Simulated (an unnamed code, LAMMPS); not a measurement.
# Structural relaxation of amorphous 88SiO2-12GeO2 (mol %) (96 atoms), part 3 of 4

Wanted: the relaxed structure of amorphous 88SiO2-12GeO2 (mol %) (96 atoms) and its electronic structure.

unnamed code; Kohn-Sham DFT, PBE, PAW (set soft_2), plane waves.

The cell: 28 Si, 4 Ge and 64 O. The quench rate of 50 K/ps far exceeds what a furnace or splat quench reaches. The starting topology of bonds comes from the classical model. Sampling is at Γ alone, for a cell whose shortest periodic width is 11 Å.

So far. Step 4 (Cell and atoms relaxed): The relaxation changed the energy by -65.8 meV/atom, and atoms moved by 0.30 Å r.m.s., 0.76 Å at most.

## Step 6: Single point at the relaxed geometry

One more single point at the end of the walk gives the fuller output and checks the residual forces.

input.yaml

```yaml
crystal:
  lattice:
    - [11.59738, 0.15189, -0.29433]
    - [0.15189, 11.05831, -0.0246]
    - [-0.29433, -0.0246, 10.94009]
  atoms:
    - { symbol: Si, position: [0.65461, 0.21713, 0.08068] }
    - { symbol: Si, position: [0.131, 0.05667, 0.75538] }
    - { symbol: Si, position: [0.71929, 0.23985, 0.54244] }
    - { symbol: Si, position: [0.24011, 0.93168, 0.2163] }
    - { symbol: Si, position: [0.7643, 0.09318, 0.31847] }
    - { symbol: Si, position: [0.35532, 0.14788, 0.36755] }
    - { symbol: Si, position: [0.27771, 0.69385, 0.74412] }
    - { symbol: Si, position: [0.61073, 0.53049, 0.78827] }
    - { symbol: Si, position: [0.9238, 0.77612, 0.97845] }
    - { symbol: Si, position: [0.05898, 0.18547, 0.98528] }
    - { symbol: Si, position: [0.31078, 0.90377, 0.93255] }
    - { symbol: Si, position: [0.50245, 0.36679, 0.39008] }
    - { symbol: Si, position: [0.1561, 0.24497, 0.54309] }
    - { symbol: Si, position: [0.41649, 0.75292, 0.34486] }
    - { symbol: Si, position: [0.93437, 0.8838, 0.71072] }
    - { symbol: Si, position: [0.8292, 0.46656, 0.67121] }
    - { symbol: Si, position: [0.46328, 0.32235, 0.91816] }
    - { symbol: Si, position: [0.03646, 0.60519, 0.34681] }
    - { symbol: Si, position: [0.04432, 0.56606, 0.0867] }
    - { symbol: Si, position: [0.89128, 0.34703, 0.09018] }
    - { symbol: Si, position: [0.10801, 0.45566, 0.71673] }
    - { symbol: Si, position: [0.79939, 0.56556, 0.4174] }
    - { symbol: Si, position: [0.98123, 0.98163, 0.17317] }
    - { symbol: Si, position: [0.58405, 0.5771, 0.24677] }
    - { symbol: Si, position: [0.58038, 0.96784, 0.95133] }
    - { symbol: Si, position: [0.44827, 0.57609, 0.5691] }
    - { symbol: Si, position: [0.21908, 0.37932, 0.97877] }
    - { symbol: Si, position: [0.55734, 0.963, 0.43249] }
    - { symbol: Ge, position: [0.66008, 0.70463, 0.0019] }
    - { symbol: Ge, position: [0.09961, 0.72514, 0.59224] }
    - { symbol: Ge, position: [0.67274, 0.99057, 0.67684] }
    - { symbol: Ge, position: [0.95847, 0.34347, 0.36496] }
    - { symbol: O, position: [0.41935, 0.26787, 0.32158] }
    - { symbol: O, position: [0.04427, 0.96443, 0.68079] }
    - { symbol: O, position: [0.42843, 0.45825, 0.47975] }
    - { symbol: O, position: [0.93568, 0.85548, 0.85529] }
    - { symbol: O, position: [0.60585, 0.30576, 0.47711] }
    - { symbol: O, position: [0.9241, 0.49089, 0.10205] }
    - { symbol: O, position: [0.1501, 0.60592, 0.71721] }
    - { symbol: O, position: [0.90398, 0.64775, 0.37101] }
    - { symbol: O, position: [0.18528, 0.24242, 0.02221] }
    - { symbol: O, position: [0.06042, 0.46062, 0.3652] }
    - { symbol: O, position: [0.68517, 0.17462, 0.22205] }
    - { symbol: O, position: [0.42788, 0.21111, 0.8391] }
    - { symbol: O, position: [0.01944, 0.0844, 0.07941] }
    - { symbol: O, position: [0.80097, 0.17938, 0.43704] }
    - { symbol: O, position: [0.25478, 0.20504, 0.4507] }
    - { symbol: O, position: [0.96502, 0.2964, 0.97825] }
    - { symbol: O, position: [0.93914, 0.2794, 0.2185] }
    - { symbol: O, position: [0.82407, 0.42355, 0.37783] }
    - { symbol: O, position: [0.75113, 0.49815, 0.78657] }
    - { symbol: O, position: [0.87973, 0.028, 0.26336] }
    - { symbol: O, position: [0.0515, 0.12983, 0.84866] }
    - { symbol: O, position: [0.67774, 0.61915, 0.35706] }
    - { symbol: O, position: [0.29945, 0.05994, 0.25953] }
    - { symbol: O, position: [0.67885, 0.99666, 0.37525] }
    - { symbol: O, position: [0.02679, 0.67066, 0.9814] }
    - { symbol: O, position: [0.81531, 0.94063, 0.6552] }
    - { symbol: O, position: [0.02845, 0.24009, 0.46876] }
    - { symbol: O, position: [0.10259, 0.93945, 0.24678] }
    - { symbol: O, position: [0.12324, 0.67409, 0.44692] }
    - { symbol: O, position: [0.35353, 0.40587, 0.97558] }
    - { symbol: O, position: [0.80216, 0.33159, 0.62036] }
    - { symbol: O, position: [0.17256, 0.14768, 0.65313] }
    - { symbol: O, position: [0.16355, 0.38318, 0.6031] }
    - { symbol: O, position: [0.36597, 0.59708, 0.68794] }
    - { symbol: O, position: [0.76043, 0.30868, 0.05277] }
    - { symbol: O, position: [0.226, 0.79744, 0.64596] }
    - { symbol: O, position: [0.41786, 0.69459, 0.48273] }
    - { symbol: O, position: [0.53851, 0.29487, 0.05129] }
    - { symbol: O, position: [0.23205, 0.98345, 0.83436] }
    - { symbol: O, position: [0.2575, 0.90603, 0.06902] }
    - { symbol: O, position: [0.5834, 0.91229, 0.57144] }
    - { symbol: O, position: [0.07153, 0.64375, 0.21237] }
    - { symbol: O, position: [0.6337, 0.94174, 0.81851] }
    - { symbol: O, position: [0.15577, 0.47931, 0.06585] }
    - { symbol: O, position: [0.45681, 0.06847, 0.44197] }
    - { symbol: O, position: [0.62274, 0.85379, 0.04251] }
    [... 12 atom lines left out ...]
    - { symbol: O, position: [0.57314, 0.56004, 0.6426] }
    - { symbol: O, position: [0.80703, 0.70086, 0.97511] }
    - { symbol: O, position: [0.29378, 0.81628, 0.29696] }
    - { symbol: O, position: [0.80187, 0.56898, 0.56577] }
    - { symbol: O, position: [0.59027, 0.65762, 0.86434] }
    - { symbol: O, position: [0.67323, 0.1445, 0.64119] }
kpoints:
  mp_grid: { grid: [1, 1, 1] }
hamiltonian:
  xc: pbe
scf:
  occupations: { method: fermi_dirac, width: 0.025 }
output:
  forces: true
  stress: true
  populations: true
  dos:
    method: { smearing: { sigma: 0.08 } }
    de: 0.05
    projected: { site_lists: { Ge: [Ge], O: [O], Si: [Si] } }
  eigenvalues: true
  write_density: true
  write_potential: true
  volumetric_format: npy
```

Command:

```sh
> dft run input.yaml --threads 4 --pin off --max-ram 8192MiB --backend cpu --events-out ev --progress --plain --runs-dir out
```

Numbers of over 12 decimals in the logs are rounded to 6 here.

Log:

```text
[...]
Crystal: 96 atoms, lattice volume = 1401.823 Å³
Basis set: ecut = 420 eV, 27429 PW (Γ), exchange–correlation on 160×150×150 points (8 copies of the dense FFT grid, shifted against one another)
Bands: 372, of which v1, the nominal top of the filled ones, is band 276 counted from 1 (275 counted from 0)
Symmetry: 1 space group operations
[...]
k-points: 1
[...]
SCF iter   1: F=—  HF=-71383.444393 eV  |F-HF|=—  |Δ(HF+E_count)|=         —  Δρ=3.06e-3  dr2=3.03e-1  ethr=1.77e-3  ⟨swp⟩=6.0  Hψ=1636  notcnv=0  defer=86
[...]
SCF iter  10: F=-71383.349319 eV  HF=-71383.349319 eV  |F-HF|=1.76e-9  |Δ(HF+E_count)|=   2.04e-8  Δρ=1.46e-6  dr2=2.82e-8  ethr=1.81e-11  ⟨swp⟩=20.0  Hψ=3425  notcnv=0
SCF 1 converged in 10 iterations: F = -71383.349319 eV  dr2 = 2.82e-8
[...]
SCF converged after 10 iterations
Free energy (F): -71383.349319 eV
[...]
Internal energy: -71383.349319 eV  (E = F + TS)
E sigma→0 (E₀):  -71383.349319 eV
Fermi energy:    4.869098 eV
[...]
--- Forces (eV/Å), atoms counted from 1 ---
  atom   1  Si    -0.00101449     0.00035819    -0.00392440
  atom   2  Si     0.00466385    -0.00726523    -0.00969856
  atom   3  Si     0.00318423     0.00527130     0.00398192
  atom   4  Si     0.00609769     0.00447783     0.00078323
  atom   5  Si    -0.00617228    -0.00415028     0.00980911
  atom   6  Si     0.00436085     0.00988669     0.00188111
  atom   7  Si    -0.01615541    -0.00025251    -0.02050083
  atom   8  Si     0.00131783     0.00411182    -0.00895663
  atom   9  Si     0.00370949     0.00207485     0.00240975
  atom  10  Si     0.00170401    -0.00421980     0.00037178
  atom  11  Si     0.00423375    -0.00461097     0.00302749
  atom  12  Si    -0.00250101    -0.00548614     0.00736392
  atom  13  Si     0.00645315    -0.00662576     0.00500192
  atom  14  Si     0.00173638    -0.00048213     0.00782941
[...]
atom  95  O      0.00125298    -0.00044139     0.00284726
  atom  96  O     -0.00082293     0.00260580     0.00080880
  max |Σ_I F_I| component: 6.10e-5 eV/Å
--- Stress (GPa, compression-positive) ---
        0.005265       0.010593      -0.014745
        0.010595      -0.021148      -0.000429
       -0.014746      -0.000431      -0.020247
  P = ⅓ Tr σ = -0.0120 GPa (-0.120 kbar)
--- Band table (eV) ---
[...]
--- Löwdin populations: 96 sites ---
  site symbol       q [e]
     0     Si      2.2137
     1     Si      2.1889
     2     Si      2.2265
[...]
95      O      6.7528
  spilling = 0.012211 (of n_electrons = 552.000000)
```

The job ended after 16 s (4 threads of AMD EPYC 9B14 (Zen 4), shared host; peak memory 1.9 GiB; 58 s of CPU time).

Read from the output:

```yaml
free_energy: -71383.3493 eV
free_energy_per_atom: -743.5766 eV/atom
scf_cycles: 10
pressure: -0.01204 GPa
r_m_s_force_component: 0.00452 eV/Å
longest_force: 0.0261 eV/Å
fermi_energy: 4.869 eV
spacing_of_highest_filled_and_lowest_empty_level: 1.493 eV
spilling_of_the_projection: 0.01221
```

Löwdin charges by element and coordination (they lack the spilled electrons, 0.070 e an atom on average):

| element | coordination | atoms | mean charge (e) | spread | least | most |
| --- | --- | --- | --- | --- | --- | --- |
| Ge | all | 4 | 1.64 | 0.0299 | 1.60 | 1.68 |
| O | all | 64 | -0.775 | 0.024 | -0.892 | -0.709 |
| O | 1 | 1 | -0.892 | 0 | -0.892 | -0.892 |
| O | 2 | 62 | -0.774 | 0.0181 | -0.796 | -0.709 |
| O | 3 | 1 | -0.722 | 0 | -0.722 | -0.722 |
| Si | all | 28 | 1.78 | 0.0265 | 1.66 | 1.81 |

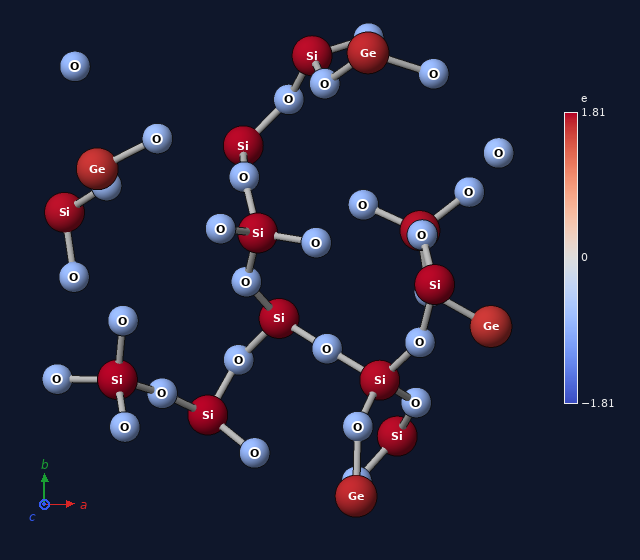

Atoms coloured by Löwdin charge. Drawn is a slice 4 Å thick, seen along the normal of the ab plane. Bonds to atoms that aren't drawn are left out.

Density of states as counts of states in windows of 1 eV (from the Fermi level), total and the larger projections:

| from (eV) | to (eV) | total | O p | Si p | Si s |
| --- | --- | --- | --- | --- | --- |
| -18 | -17 | 0.0 | 0.0 | 0.0 | 0.0 |
| -17 | -16 | 2.0 | 0.1 | 0.3 | 0.1 |
| -16 | -13 | 0.0 | 0.0 | 0.0 | 0.0 |
| -13 | -12 | 9.9 | 6.4 | 0.3 | 2.2 |
| -12 | -11 | 15.1 | 9.8 | 0.7 | 2.9 |
| -11 | -10 | 19.3 | 13.3 | 1.7 | 2.6 |
| -10 | -9 | 21.3 | 15.6 | 3.0 | 1.4 |
| -9 | -8 | 49.9 | 38.3 | 8.4 | 0.4 |
| -8 | -7 | 17.1 | 13.3 | 2.3 | 0.1 |
| -7 | -6 | 42.5 | 35.6 | 3.5 | 0.1 |
| -6 | -5 | 75.4 | 68.5 | 3.1 | 0.1 |
| -5 | -4 | 81.7 | 77.2 | 1.8 | 0.1 |
| -4 | -3 | 45.6 | 44.2 | 0.5 | 0.0 |
| -3 | -2 | 2.1 | 1.9 | 0.0 | 0.0 |
| -2 | -1 | 0.0 | 0.0 | 0.0 | 0.0 |
| -1 | 0 | 4.0 | 3.6 | 0.2 | 0.0 |
| 0 | 1 | 2.0 | 0.5 | 0.1 | 0.3 |
| 1 | 2 | 2.5 | 0.6 | 0.1 | 0.4 |
| 2 | 3 | 7.4 | 1.3 | 1.0 | 1.0 |
| 3 | 4 | 8.9 | 1.0 | 1.9 | 2.7 |
| 4 | 5 | 24.7 | 2.7 | 8.0 | 4.1 |

Between -26 and -18 eV lie 126 more states.

The stored curve holds about 512 of the 552 electrons; the rest, give or take the few that broadening carries across the Fermi level, lie in deeper levels below its range.

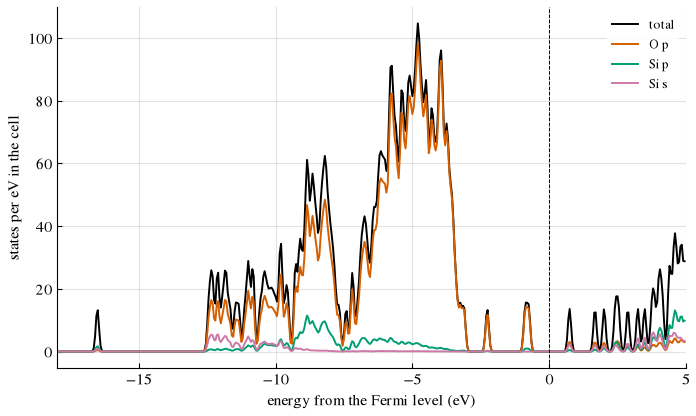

Total and projected density of states, with the broadening of the input.

The levels nearest the highest filled one (over half full), pooled over k-points and spins:

| level less the highest filled one (eV) | occupation |
| --- | --- |
| -2.63 | 2 |
| -2.50 | 2 |
| -2.37 | 2 |
| -1.52 | 2 |
| -0.124 | 2 |
| 0 | 2 |
| 1.49 | 0 |
| 2.42 | 0 |
| 2.76 | 0 |
| 3.17 | 0 |
| 3.28 | 0 |
| 3.62 | 0 |

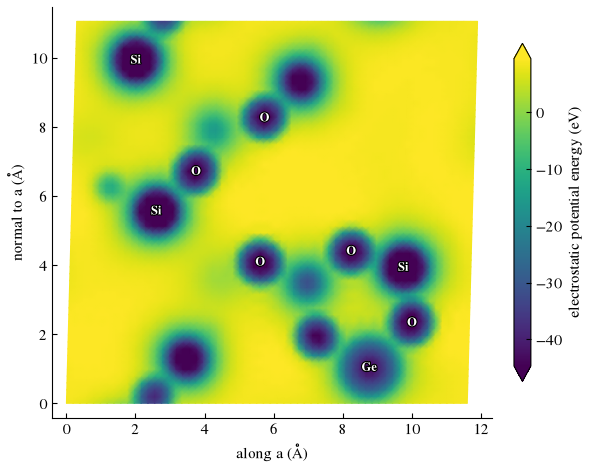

Electrostatic potential energy in the ab plane at fractional z = 0.357, with atoms of Si and Ge and O within 0.2 Å of it. With pseudopotentials it is smooth inside the atoms' cores, unlike the true potential. The map starts off the cell's origin, so that atoms lie inside it.

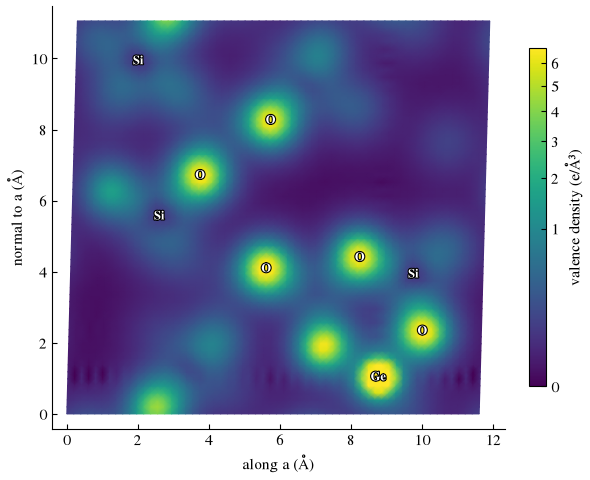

Valence density in the ab plane at fractional z = 0.357, with atoms of Si and Ge and O within 0.2 Å of it. It is the smooth field of the valence electrons, not physical close to the nuclei. The map starts off the cell's origin, so that atoms lie inside it. The colour scale is stretched toward low values.

Mean Löwdin charges: Ge +1.64, O -0.78, Si +1.78 e (they miss 1.2 % of the electrons, so they add up to more than the cell's charge).

Local excerpt of 10 atoms (numbers count through the whole input) about O39, which has 3 bonded neighbours where the commonest count for O is 2; x, y, z are measured from there.

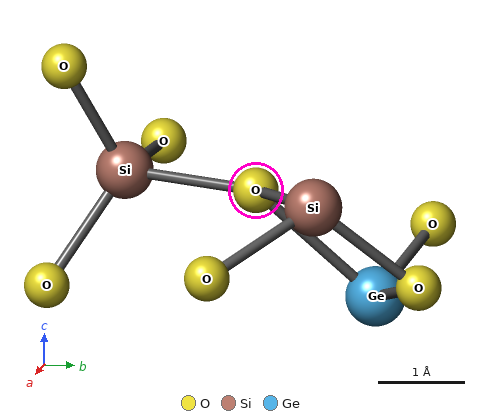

The atoms of the table, within 2.9 Å (arrows a, b, c point along x, y, z); some may hide others; the central atom is ringed.

| atom | x | y | z | distance (Å) | bonds | Löwdin charge (e) |
| --- | --- | --- | --- | --- | --- | --- |
| O39 | 0.00 | 0.00 | 0.00 | 0.00 | 3 | -0.72 |
| Si21 | -0.51 | -1.67 | 0.01 | 1.74 | 4 | 1.78 |
| Si7 | 1.49 | 0.99 | 0.25 | 1.80 | 4 | 1.78 |
| Ge30 | -0.53 | 1.31 | -1.36 | 1.96 | 4 | 1.62 |
| O68 | 0.93 | 2.13 | -0.81 | 2.46 | 2 | -0.72 |
| O66 | 2.51 | -0.06 | -0.38 | 2.54 | 2 | -0.77 |
| O83 | -2.12 | -1.54 | -0.07 | 2.62 | 2 | -0.78 |
| O82 | 0.00 | -2.28 | 1.37 | 2.66 | 2 | -0.79 |
| O65 | 0.16 | -2.46 | -1.25 | 2.76 | 2 | -0.77 |
| O90 | -2.16 | 1.66 | -0.91 | 2.87 | 2 | -0.71 |

The column of bonds counts only the pairs O-Si within 2.12 Å, O-Ge within 2.27 Å; other neighbours, such as metal atoms beside each other in a compound, aren't counted, and periodic images can show an atom twice.

(Part 3 of 4 ends here.)

[Logs are printed without paths, hosts, clocks, repeated set-up lines and the standing remarks that a program may print on its own settings, such as how far it seeks lower states.]

[Hosts, paths, dates, database ids (printed as entryN), source tags and the programs' standing remarks are cut or masked in the printed files.]
